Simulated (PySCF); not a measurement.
**Single-point calculation, with input and output: C3H11AlO**

C3H11AlO, computed with HF/STO-3G, RHF (PySCF 2.14.0).

A bond length was changed on purpose from its optimised value.

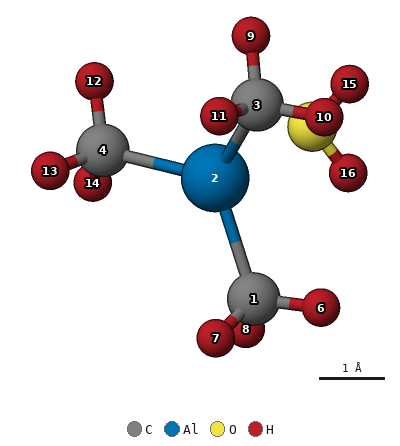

Fig. 1: The structure (ball-and-stick view, seen at a tilt; atoms are numbered from 1 in the order of the input). Sticks mark near contacts.

**The input (calc.py)**
```python
from pyscf import gto, scf

mol = gto.M(
    atom='''
C   -0.434918   0.600243  -1.909675
Al   0.288642  -0.263397  -0.282545
C    1.901992   0.531503   0.543515
C   -0.007688  -2.194007  -0.054435
O   -1.268240   0.678630   1.227590
H   -0.382688   1.695213  -1.883715
H    0.134012   0.291773  -2.794225
H   -1.476148   0.322733  -2.114685
H    2.046612   0.221033   1.585595
H    1.910362   1.627743   0.520065
H    2.804592   0.211223   0.010635
H    0.186462  -2.528087   0.970225
H    0.657172  -2.774537  -0.704245
H   -1.030648  -2.492237  -0.307145
H   -0.808840   1.221910   1.877580
H   -1.880870   1.252980   0.754900
''',
    verbose=4,
    basis='sto-3g',
    max_memory=1860,
)

mf = scf.RHF(mol)
mf.conv_tol = 1e-10
mf.kernel()
if not mf.converged:
    mf = mf.newton().run(mf.mo_coeff, mf.mo_occ)

e_tot = mf.e_tot
print(f'total energy: {e_tot:.8f} hartree')
```

Hardware: 1 thread of Arm Neoverse V2, 112 GiB of memory available, shared host.

Run as:
```bash
OMP_NUM_THREADS=1 python calc.py
```

**The program's output**
```
PySCF version 2.14.0

[INPUT] num. atoms = 16
[INPUT] num. electrons = 50
[INPUT] charge = 0
[INPUT] spin (= nelec alpha-beta = 2S) = 0
[INPUT] symmetry False subgroup None
[INPUT] Mole.unit = angstrom
[INPUT] Symbol           X                Y                Z      unit          X                Y                Z       unit  Magmom
[INPUT]  1 C     -0.434918000000   0.600243000000  -1.909675000000 AA   -0.821875906644   1.134294878187  -3.608762736929 Bohr   0.0
[INPUT]  2 Al     0.288642000000  -0.263397000000  -0.282545000000 AA    0.545454328047  -0.497748192032  -0.533932667865 Bohr   0.0
[INPUT]  3 C      1.901992000000   0.531503000000   0.543515000000 AA    3.594243971114   1.004395104385   1.027094494593 Bohr   0.0
[INPUT]  4 C     -0.007688000000  -2.194007000000  -0.054435000000 AA   -0.014528214446  -4.146072345379  -0.102867241591 Bohr   0.0
[INPUT]  5 O     -1.268240000000   0.678630000000   1.227590000000 AA   -2.396626260218   1.282424839914   2.319808893255 Bohr   0.0
[INPUT]  6 H     -0.382688000000   1.695213000000  -1.883715000000 AA   -0.723175511158   3.203488292802  -3.559705446735 Bohr   0.0
[INPUT]  7 H      0.134012000000   0.291773000000  -2.794225000000 AA    0.253245977405   0.551371060543  -5.280319980413 Bohr   0.0
[INPUT]  8 H     -1.476148000000   0.322733000000  -2.114685000000 AA   -2.789515439324   0.609876981359  -3.996175489726 Bohr   0.0
[INPUT]  9 H      2.046612000000   0.221033000000   1.585595000000 AA    3.867536163248   0.417691834491   2.996340294480 Bohr   0.0
[INPUT] 10 H      1.910362000000   1.627743000000   0.520065000000 AA    3.610060978776   3.075988471178   0.982780416972 Bohr   0.0
[INPUT] 11 H      2.804592000000   0.211223000000   0.010635000000 AA    5.299910771146   0.399153621209   0.020097237335 Bohr   0.0
[INPUT] 12 H      0.186462000000  -2.528087000000   0.970225000000 AA    0.352362112639  -4.777392049073   1.833459529206 Bohr   0.0
[INPUT] 13 H      0.657172000000  -2.774537000000  -0.704245000000 AA    1.241875096733  -5.243115052472  -1.330830174594 Bohr   0.0
[INPUT] 14 H     -1.030648000000  -2.492237000000  -0.307145000000 AA   -1.947642450831  -4.709645367508  -0.580419930530 Bohr   0.0
[INPUT] 15 H     -0.808840000000   1.221910000000   1.877580000000 AA   -1.528486078593   2.309075248867   3.548111976961 Bohr   0.0
[INPUT] 16 H     -1.880870000000   1.252980000000   0.754900000000 AA   -3.554329175911   2.367789039558   1.426554251434 Bohr   0.0

nuclear repulsion = 228.91897712329
number of shells = 28
number of NR pGTOs = 120
number of NR cGTOs = 40
basis = sto-3g
ecp = {}

******** <class 'pyscf.scf.hf.RHF'> ********
method = RHF
initial guess = minao
damping factor = 0
level_shift factor = 0
DIIS = <class 'pyscf.scf.diis.CDIIS'>
diis_start_cycle = 1
diis_space = 8
diis_damp = 0
SCF conv_tol = 1e-10
SCF conv_tol_grad = None
SCF max_cycles = 50
direct_scf = True
direct_scf_tol = 1e-13
Set gradient conv threshold to 1e-05
Initial guess from minao.
init E= -431.292200048761
  HOMO = -0.280430387098173  LUMO = 0.181369310732742  gap/eV = 12.56621
cycle= 1 E= -431.453509017972  delta_E= -0.161  |g|= 0.434  |ddm|= 4.22
  HOMO = -0.251299175135617  LUMO = 0.417573855619589  gap/eV = 18.20096
cycle= 2 E= -431.524063563625  delta_E= -0.0706  |g|= 0.0838  |ddm|= 0.713
  HOMO = -0.298014780675304  LUMO = 0.377303732159429  gap/eV = 18.37635
cycle= 3 E= -431.527172683394  delta_E= -0.00311  |g|= 0.0215  |ddm|= 0.141
  HOMO = -0.300199394161589  LUMO = 0.374680451752244  gap/eV = 18.36442
cycle= 4 E= -431.527423642862  delta_E= -0.000251  |g|= 0.00228  |ddm|= 0.0528
  HOMO = -0.29986607828313  LUMO = 0.376073422940553  gap/eV = 18.39325
cycle= 5 E= -431.527425967718  delta_E= -2.32e-06  |g|= 0.000488  |ddm|= 0.00395
  HOMO = -0.299660001098984  LUMO = 0.376208986457626  gap/eV = 18.39133
cycle= 6 E= -431.527426136255  delta_E= -1.69e-07  |g|= 0.000104  |ddm|= 0.00127
  HOMO = -0.299699010342938  LUMO = 0.376197863530721  gap/eV = 18.39209
cycle= 7 E= -431.527426143245  delta_E= -6.99e-09  |g|= 2.09e-05  |ddm|= 0.000251
  HOMO = -0.299697278419886  LUMO = 0.376196364610884  gap/eV = 18.39200
cycle= 8 E= -431.527426143597  delta_E= -3.52e-10  |g|= 4.76e-06  |ddm|= 6.37e-05
  HOMO = -0.299697285302187  LUMO = 0.376196432721479  gap/eV = 18.39200
cycle= 9 E= -431.527426143615  delta_E= -1.81e-11  |g|= 1.04e-06  |ddm|= 1.48e-05
  HOMO = -0.299697117560824  LUMO = 0.376196448415356  gap/eV = 18.39200
Extra cycle  E= -431.527426143616  delta_E= -4.55e-13  |g|= 4.12e-07  |ddm|= 2.13e-06
converged SCF energy = -431.527426143616
total energy: -431.52742614 hartree
```

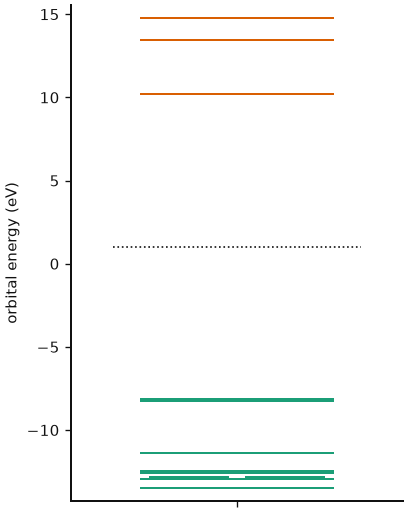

Fig. 2: Orbital energies near the frontier; the dotted line parts filled from empty levels, and levels within 0.02 eV of each other stand side by side. Highest filled −8.16 eV, lowest empty 10.24 eV, 18.40 eV apart.

**Summary**

```json
{"quantity": "outcome", "value": "converged"}
{"quantity": "total energy", "value": "−431.527426 hartree"}
{"quantity": "basis functions", "value": "40"}
{"quantity": "HOMO", "value": "−8.16 eV"}
{"quantity": "LUMO", "value": "10.24 eV"}
{"quantity": "dipole moment", "value": "3.72 D"}
{"quantity": "wall time", "value": "0.74 s"}
{"quantity": "peak memory", "value": "0.1 GiB"}
```
